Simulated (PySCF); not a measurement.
# C₄H₇NSi: core binding energies at several levels of theory, part 3 of 4

PySCF 2.14.0. Atoms count from 0. Earlier steps stand in the parts before.

### Step 7. Core-electron binding energies: HF, X2C

The job: settings as JSON, then the geometry in Å.

```
{"job": {"kind": "xps", "xc": "HF"}, "charge": 0, "multiplicity": 1}
N      0.001360     1.883089     1.888457
C     -0.012049     0.982205     1.158188
C      0.014337    -0.135357     0.255836
Si     1.719300    -0.556507    -0.441339
C     -1.206334    -0.361765    -0.625168
C     -0.962550    -1.272740     0.521695
H      2.257488     0.593160    -1.223543
H      2.658466    -0.903455     0.663585
H      1.526623    -1.737195    -1.336682
H     -2.014791     0.368976    -0.546315
H     -1.024129    -0.729143    -1.638801
H     -0.609486    -2.289320     0.326377
H     -1.598483    -1.174634     1.404831
```

Method: delta-SCF UKS HF, pcX-2 on the ionised atom, pcseg-1 elsewhere, spin-free X2C.

Log:

```text
ground state, core basis on atom 0 (N), 154 functions
  cycle   1  E = -499.34693299  |g| = 6.20e-01
  cycle   2  E = -499.41524118  |g| = 5.35e-01
  cycle   3  E = -499.47639921  |g| = 8.47e-02
  cycle   4  E = -499.47918789  |g| = 2.43e-02
  cycle   5  E = -499.47938101  |g| = 6.87e-03
  cycle   6  E = -499.47940093  |g| = 2.69e-03
  cycle   7  E = -499.47940383  |g| = 6.86e-04
  cycle   8  E = -499.47940408  |g| = 1.95e-04
  E(ground) = -499.47940408 Eh
hole in N 1s of atom 0
  cycle   1  E = -483.90418370  |g| = 1.82e+00
  cycle   2  E = -484.17989179  |g| = 1.22e+00
  cycle   3  E = -484.59408550  |g| = 2.08e-01
  cycle   4  E = -484.61064166  |g| = 5.86e-02
  cycle   5  E = -484.61279567  |g| = 2.56e-02
  cycle   6  E = -484.61432065  |g| = 1.94e-02
  cycle   7  E = -484.61565366  |g| = 1.42e-02
  cycle   8  E = -484.61685019  |g| = 6.88e-03
  cycle   9  E = -484.61699241  |g| = 1.40e-03
  cycle  10  E = -484.61699628  |g| = 6.46e-04
  cycle  11  E = -484.61699698  |g| = 3.39e-04
  E(ion) = -484.61699698 Eh   <S^2> = 0.9143   hole on atom = 1.000   binding energy = 404.427 eV
ground state, core basis on atom 1 (C), 154 functions
  cycle   1  E = -499.47180494  |g| = 3.32e-02
  cycle   2  E = -499.47189243  |g| = 1.93e-02
  cycle   3  E = -499.47196324  |g| = 6.50e-03
  cycle   4  E = -499.47197225  |g| = 4.51e-04
  E(ground) = -499.47197225 Eh
hole in C 1s of atom 1
  cycle   1  E = -488.19179659  |g| = 1.49e+00
  cycle   2  E = -488.38329309  |g| = 9.96e-01
  cycle   3  E = -488.68867230  |g| = 3.02e-01
  cycle   4  E = -488.72301204  |g| = 6.88e-02
  cycle   5  E = -488.72610192  |g| = 3.01e-02
  cycle   6  E = -488.72781642  |g| = 2.84e-02
  cycle   7  E = -488.73032155  |g| = 2.77e-02
  cycle   8  E = -488.73379014  |g| = 2.69e-02
  cycle   9  E = -488.73106614  |g| = 7.14e-02
  cycle  10  E = -488.74258782  |g| = 1.54e-02
  cycle  11  E = -488.74426964  |g| = 3.36e-03
  cycle  12  E = -488.74433806  |g| = 9.66e-04
  cycle  13  E = -488.74433265  |g| = 1.36e-03
  cycle  14  E = -488.74434058  |g| = 3.83e-04
  E(ion) = -488.74434058 Eh   <S^2> = 1.3481   hole on atom = 1.000   binding energy = 291.914 eV
ground state, core basis on atom 2 (C), 154 functions
  cycle   1  E = -499.47164370  |g| = 3.28e-02
  cycle   2  E = -499.47178796  |g| = 7.78e-03
  cycle   3  E = -499.47180022  |g| = 4.39e-03
  cycle   4  E = -499.47180475  |g| = 1.09e-03
  cycle   5  E = -499.47180504  |g| = 3.39e-04
  E(ground) = -499.47180504 Eh
hole in C 1s of atom 2
  cycle   1  E = -488.18580931  |g| = 1.51e+00
  cycle   2  E = -488.45077755  |g| = 9.34e-01
  cycle   3  E = -488.74514416  |g| = 1.93e-01
  cycle   4  E = -488.75832464  |g| = 8.41e-02
  cycle   5  E = -488.76152888  |g| = 1.86e-02
  cycle   6  E = -488.76198269  |g| = 1.04e-02
  cycle   7  E = -488.76224690  |g| = 5.03e-03
  cycle   8  E = -488.76232455  |g| = 2.65e-03
  cycle   9  E = -488.76234738  |g| = 2.22e-03
  cycle  10  E = -488.76236570  |g| = 2.08e-03
  cycle  11  E = -488.76240083  |g| = 1.85e-03
  cycle  12  E = -488.76246741  |g| = 1.31e-03
  cycle  13  E = -488.76251285  |g| = 5.84e-04
  cycle  14  E = -488.76251807  |g| = 1.94e-04
  E(ion) = -488.76251807 Eh   <S^2> = 0.8098   hole on atom = 1.000   binding energy = 291.415 eV
ground state, core basis on atom 3 (Si), 165 functions
  cycle   1  E = -499.53321973  |g| = 7.35e-02
  cycle   2  E = -499.53343664  |g| = 1.12e-02
  cycle   3  E = -499.53345416  |g| = 7.32e-03
  cycle   4  E = -499.53346645  |g| = 1.63e-03
  cycle   5  E = -499.53346720  |g| = 5.18e-04
  cycle   6  E = -499.53346731  |g| = 9.85e-05
  E(ground) = -499.53346731 Eh
hole in Si 1s of atom 3
  cycle   1  E = -430.57231704  |g| = 4.32e+00
  cycle   2  E = -431.52217512  |g| = 1.01e+00
  cycle   3  E = -431.62011215  |g| = 9.49e-02
  cycle   4  E = -431.62234751  |g| = 4.43e-02
  cycle   5  E = -431.62317465  |g| = 1.10e-02
  cycle   6  E = -431.62325384  |g| = 4.26e-03
  cycle   7  E = -431.62328002  |g| = 2.16e-03
  cycle   8  E = -431.62329189  |g| = 1.15e-03
  cycle   9  E = -431.62329603  |g| = 5.15e-04
  cycle  10  E = -431.62329688  |g| = 2.77e-04
  E(ion) = -431.62329688 Eh   <S^2> = 0.7551   hole on atom = 1.000   binding energy = 1847.930 eV
hole in Si 2p of atom 3
  cycle   1  E = -495.28394213  |g| = 1.20e+00
  cycle   2  E = -495.57281268  |g| = 3.98e-01
  cycle   3  E = -495.60227034  |g| = 5.03e-02
  cycle   4  E = -495.60308867  |g| = 3.42e-02
  cycle   5  E = -495.60365508  |g| = 8.80e-03
  cycle   6  E = -495.60375192  |g| = 4.91e-03
  cycle   7  E = -495.60380660  |g| = 2.31e-03
  cycle   8  E = -495.60382107  |g| = 9.37e-04
  cycle   9  E = -495.60382334  |g| = 3.65e-04
  E(ion) = -495.60382334 Eh   <S^2> = 0.7616   hole on atom = 1.002   binding energy = 106.931 eV
  2p3/2 = 106.728 eV   2p1/2 = 107.322 eV
ground state, core basis on atom 4 (C), 154 functions
  cycle   1  E = -499.46731791  |g| = 2.98e-02
  cycle   2  E = -499.46744076  |g| = 5.50e-03
  cycle   3  E = -499.46744836  |g| = 3.40e-03
  cycle   4  E = -499.46745120  |g| = 8.34e-04
  cycle   5  E = -499.46745144  |g| = 3.31e-04
  E(ground) = -499.46745144 Eh
hole in C 1s of atom 4
  cycle   1  E = -488.18924771  |g| = 1.50e+00
  cycle   2  E = -488.51476202  |g| = 8.42e-01
  cycle   3  E = -488.75041219  |g| = 1.20e-01
  cycle   4  E = -488.75677500  |g| = 3.48e-02
  cycle   5  E = -488.75752464  |g| = 2.06e-02
  cycle   6  E = -488.75804339  |g| = 1.16e-02
  cycle   7  E = -488.75838454  |g| = 5.27e-03
  cycle   8  E = -488.75846797  |g| = 2.48e-03
  cycle   9  E = -488.75848602  |g| = 1.72e-03
  cycle  10  E = -488.75849595  |g| = 1.54e-03
  cycle  11  E = -488.75850990  |g| = 1.37e-03
  cycle  12  E = -488.75853164  |g| = 1.14e-03
  cycle  13  E = -488.75855194  |g| = 9.14e-04
  cycle  14  E = -488.75856794  |g| = 6.58e-04
  cycle  15  E = -488.75857475  |g| = 4.89e-04
  E(ion) = -488.75857475 Eh   <S^2> = 0.8052   hole on atom = 1.000   binding energy = 291.403 eV
```

Wall time 56 s (1 thread of Arm Neoverse N1, shared host); peak memory 0.58 GiB.

The holes in one table. −ε is the ground-state orbital energy:

```tsv
hole	stands for	environment	ΔSCF (eV; 2p as the shell's mean)	−ε (eV)	⟨S²⟩
N1s on N0	N0	nitrile nitrogen	404.43 (doubtful)	423.8	0.914
C1s on C1	C1	nitrile carbon	291.91 (doubtful)	307.0	1.348
C1s on C2	C2	three-membered-ring carbon	291.41	307.1	0.810
Si1s on Si3	Si3	silicon bonded to C, 3 H	1847.93	1876.5	0.755
Si2p on Si3	Si3	silicon bonded to C, 3 H	106.93	115.6	0.762
C1s on C4	C4, C5	three-membered-ring carbon	291.40	306.9	0.805
```

Each hole run stands for the others of its class of like atoms.

Doubtful: the ion did not converge, its hole moved, or its ⟨S²⟩ is well above 0.75.

With the spin-orbit splitting: Si3 2p3/2 106.73, 2p1/2 107.32 eV. The table gives each 2p level as the mean over the whole 2p shell (two parts 2p3/2, one part 2p1/2), which differs a little from the single hole in the log.

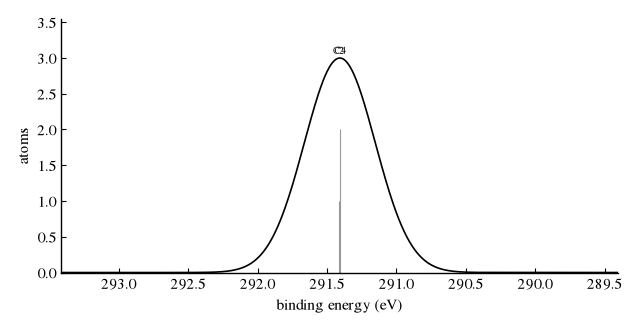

The C1s photoelectron lines, weighted by the number of atoms. Only 3 of the 4 C atoms are covered by sound results. Lines are broadened to a width of 0.60 eV (Gaussian).

### Step 8. Core-electron binding energies: SCAN, X2C

The job, as its differences from that of step 7:

```diff
@@ -1,2 +1,2 @@
-{"job": {"kind": "xps", "xc": "HF"}, "charge": 0, "multiplicity": 1}
+{"job": {"kind": "xps", "basis": "pcX-1"}, "charge": 0, "multiplicity": 1}
 N      0.001360     1.883089     1.888457
```

Method: delta-SCF UKS SCAN, pcX-1 on the ionised atom, pcseg-1 elsewhere, spin-free X2C.

Log:

```text
ground state, core basis on atom 0 (N), 133 functions
  cycle   1  E = -501.25264066  |g| = 4.37e-01
  cycle   2  E = -501.09781567  |g| = 9.34e-01
  cycle   3  E = -501.28768920  |g| = 2.44e-01
  cycle   4  E = -501.30161232  |g| = 4.99e-02
  cycle   5  E = -501.30220655  |g| = 1.54e-02
  cycle   6  E = -501.30226302  |g| = 4.04e-03
  cycle   7  E = -501.30226778  |g| = 1.58e-03
  cycle   8  E = -501.30226867  |g| = 5.99e-04
  cycle   9  E = -501.30226831  |g| = 1.30e-04
  E(ground) = -501.34216379 Eh
hole in N 1s of atom 0
  cycle   1  E = -485.72697833  |g| = 1.84e+00
  cycle   2  E = -483.63904128  |g| = 2.55e+00
  cycle   3  E = -486.09672201  |g| = 7.64e-01
  cycle   4  E = -486.31997799  |g| = 4.53e-01
  cycle   5  E = -486.42398071  |g| = 1.47e-01
  cycle   6  E = -486.43041543  |g| = 6.60e-02
  cycle   7  E = -486.43234612  |g| = 1.63e-02
  cycle   8  E = -486.43254952  |g| = 6.08e-03
  cycle   9  E = -486.43260718  |g| = 4.30e-03
  cycle  10  E = -486.43263133  |g| = 2.06e-03
  cycle  11  E = -486.43263401  |g| = 5.34e-04
  cycle  12  E = -486.43263437  |g| = 1.57e-04
  E(ion) = -486.47267053 Eh   <S^2> = 0.8028   hole on atom = 1.000   binding energy = 404.620 eV
ground state, core basis on atom 1 (C), 133 functions
  cycle   1  E = -501.29810387  |g| = 7.44e-02
  cycle   2  E = -501.28833491  |g| = 2.20e-01
  cycle   3  E = -501.29923621  |g| = 1.21e-02
  cycle   4  E = -501.29926426  |g| = 5.52e-03
  cycle   5  E = -501.29927254  |g| = 8.14e-04
  cycle   6  E = -501.29927349  |g| = 1.91e-04
  E(ground) = -501.34261045 Eh
hole in C 1s of atom 1
  cycle   1  E = -490.02143019  |g| = 1.50e+00
  cycle   2  E = -486.14066821  |g| = 2.73e+00
  cycle   3  E = -490.00021803  |g| = 9.20e-01
  cycle   4  E = -490.02447546  |g| = 1.09e+00
  cycle   5  E = -490.55841366  |g| = 1.28e-01
  cycle   6  E = -490.56122410  |g| = 1.13e-01
  cycle   7  E = -490.56782736  |g| = 2.06e-02
  cycle   8  E = -490.56811918  |g| = 7.11e-03
  cycle   9  E = -490.56821874  |g| = 4.46e-03
  cycle  10  E = -490.56828055  |g| = 2.98e-03
  cycle  11  E = -490.56829741  |g| = 1.65e-03
  cycle  12  E = -490.56830180  |g| = 3.68e-04
  E(ion) = -490.60978498 Eh   <S^2> = 0.8075   hole on atom = 1.000   binding energy = 292.055 eV
ground state, core basis on atom 2 (C), 133 functions
  cycle   1  E = -501.30039674  |g| = 5.18e-02
  cycle   2  E = -501.29821154  |g| = 1.10e-01
  cycle   3  E = -501.30076316  |g| = 2.91e-02
  cycle   4  E = -501.30095336  |g| = 5.56e-03
  cycle   5  E = -501.30096138  |g| = 1.55e-03
  cycle   6  E = -501.30096296  |g| = 2.07e-04
  E(ground) = -501.34262355 Eh
hole in C 1s of atom 2
  cycle   1  E = -489.99901972  |g| = 1.53e+00
  cycle   2  E = -488.44189693  |g| = 2.36e+00
  cycle   3  E = -490.21142898  |g| = 8.93e-01
  cycle   4  E = -490.39494852  |g| = 6.26e-01
  cycle   5  E = -490.57506037  |g| = 1.07e-01
  cycle   6  E = -490.57977993  |g| = 2.55e-02
  cycle   7  E = -490.58011572  |g| = 8.15e-03
  cycle   8  E = -490.58016249  |g| = 4.01e-03
  cycle   9  E = -490.58017734  |g| = 2.10e-03
  cycle  10  E = -490.58018787  |g| = 9.32e-04
  cycle  11  E = -490.58018944  |g| = 4.31e-04
  E(ion) = -490.62070471 Eh   <S^2> = 0.7730   hole on atom = 1.000   binding energy = 291.758 eV
ground state, core basis on atom 3 (Si), 145 functions
  cycle   1  E = -501.39821110  |g| = 1.83e-01
  cycle   2  E = -501.39782325  |g| = 5.92e-02
  cycle   3  E = -501.39621765  |g| = 9.87e-02
  cycle   4  E = -501.39834147  |g| = 3.04e-02
  cycle   5  E = -501.39854451  |g| = 5.62e-03
  cycle   6  E = -501.39855048  |g| = 3.24e-04
  E(ground) = -501.39816938 Eh
hole in Si 1s of atom 3
  cycle   1  E = -432.45440790  |g| = 4.35e+00
  cycle   2  E = -432.57601982  |g| = 2.09e+00
  cycle   3  E = -433.02034338  |g| = 9.45e-01
  cycle   4  E = -433.24375637  |g| = 7.45e-01
  cycle   5  E = -433.47575902  |g| = 2.66e-01
  cycle   6  E = -433.51064620  |g| = 5.26e-02
  cycle   7  E = -433.51176754  |g| = 2.36e-02
  cycle   8  E = -433.51207322  |g| = 5.16e-03
  cycle   9  E = -433.51208703  |g| = 1.79e-03
  cycle  10  E = -433.51209015  |g| = 5.70e-04
  cycle  11  E = -433.51208942  |g| = 2.24e-04
  E(ion) = -433.52023441 Eh   <S^2> = 0.7523   hole on atom = 1.000   binding energy = 1847.053 eV
hole in Si 2p of atom 3
  cycle   1  E = -497.11021542  |g| = 1.23e+00
  cycle   2  E = -496.97760413  |g| = 1.08e+00
  cycle   3  E = -497.32543002  |g| = 4.63e-01
  cycle   4  E = -497.39636478  |g| = 2.80e-01
  cycle   5  E = -497.42885976  |g| = 8.20e-02
  cycle   6  E = -497.43223169  |g| = 2.14e-02
  cycle   7  E = -497.43247460  |g| = 4.83e-03
  cycle   8  E = -497.43248796  |g| = 1.69e-03
  cycle   9  E = -497.43248909  |g| = 3.56e-04
  E(ion) = -497.44386987 Eh   <S^2> = 0.7524   hole on atom = 1.002   binding energy = 107.602 eV
  2p3/2 = 107.379 eV   2p1/2 = 107.999 eV
ground state, core basis on atom 4 (C), 133 functions
  cycle   1  E = -501.30004832  |g| = 4.33e-02
  cycle   2  E = -501.29982777  |g| = 5.07e-02
  cycle   3  E = -501.30050512  |g| = 1.08e-02
  cycle   4  E = -501.30052064  |g| = 7.66e-03
  cycle   5  E = -501.30053344  |g| = 3.01e-03
  cycle   6  E = -501.30053359  |g| = 3.74e-04
  E(ground) = -501.34209686 Eh
hole in C 1s of atom 4
  cycle   1  E = -490.01585784  |g| = 1.51e+00
  cycle   2  E = -489.00868410  |g| = 2.00e+00
  cycle   3  E = -490.41206673  |g| = 6.15e-01
  cycle   4  E = -490.36145766  |g| = 6.84e-01
  cycle   5  E = -490.58291591  |g| = 1.08e-01
  cycle   6  E = -490.58822495  |g| = 2.47e-02
  cycle   7  E = -490.58857420  |g| = 5.71e-03
  cycle   8  E = -490.58859561  |g| = 3.44e-03
  cycle   9  E = -490.58860427  |g| = 1.62e-03
  cycle  10  E = -490.58860668  |g| = 6.25e-04
  cycle  11  E = -490.58860731  |g| = 2.47e-04
  E(ion) = -490.62897986 Eh   <S^2> = 0.7718   hole on atom = 1.000   binding energy = 291.519 eV
```

It took 62 s on 1 thread of Arm Neoverse N1, shared host; peak memory 0.46 GiB.

Binding energies by hole, beside the orbital energy of the ground state; the difference holds orbital relaxation and, for a density functional, its self-interaction error:

```tsv
hole	stands for	environment	ΔSCF (eV; 2p as the shell's mean)	−ε (eV)	⟨S²⟩
N1s on N0	N0	nitrile nitrogen	404.62	385.6	0.803
C1s on C1	C1	nitrile carbon	292.06	274.5	0.808
C1s on C2	C2	three-membered-ring carbon	291.76	275.2	0.773
Si1s on Si3	Si3	silicon bonded to C, 3 H	1847.05	1793.9	0.752
Si2p on Si3	Si3	silicon bonded to C, 3 H	107.59	96.8	0.752
C1s on C4	C4, C5	three-membered-ring carbon	291.52	274.7	0.772
```

Each hole run stands for the others of its class of like atoms.

With the spin-orbit splitting: Si3 2p3/2 107.38, 2p1/2 108.00 eV. The table gives each 2p level as the mean over the whole 2p shell (two parts 2p3/2, one part 2p1/2), which differs a little from the single hole in the log.

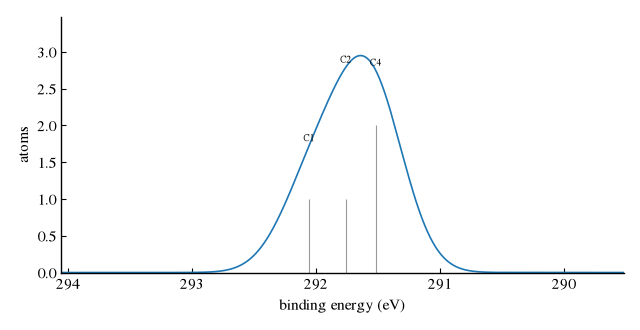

The C1s photoelectron lines, weighted by the number of atoms. Lines are broadened to a width of 0.60 eV (Gaussian).

[end of part 3 of 4]
